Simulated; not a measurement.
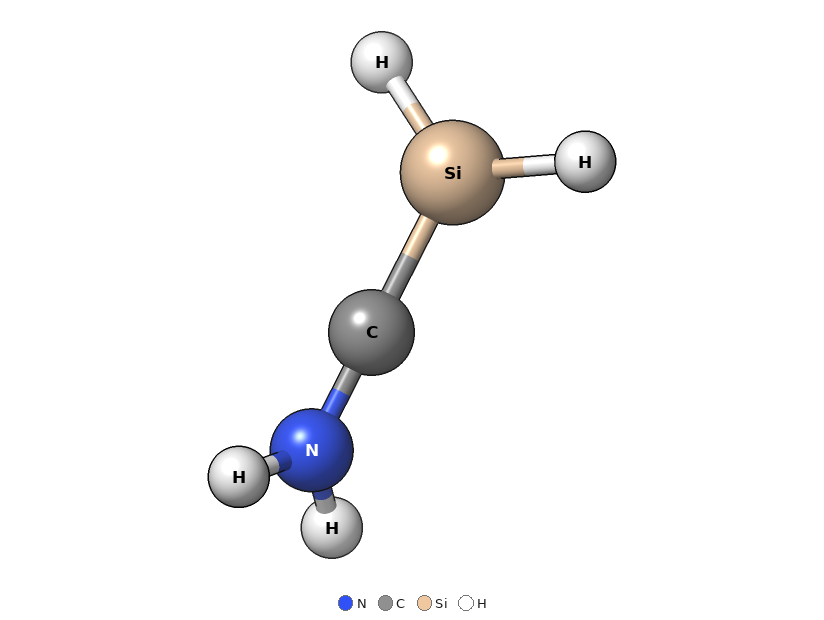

The picture comes from a calculation with the program.

Rendered structure (ball-and-stick style).

The species has charge +1 and is a spin singlet.

Identify the structure.

Formula CH₄NSi⁺. The point group is C2v. Coordination: 1 N trigonal planar; 1 C linear; 1 Si trigonal planar.

Run time: the run behind this (7 atoms in its input) took 43 s on 2 threads of Intel Xeon at 2.5 GHz. The host was shared, and the program was a development build.
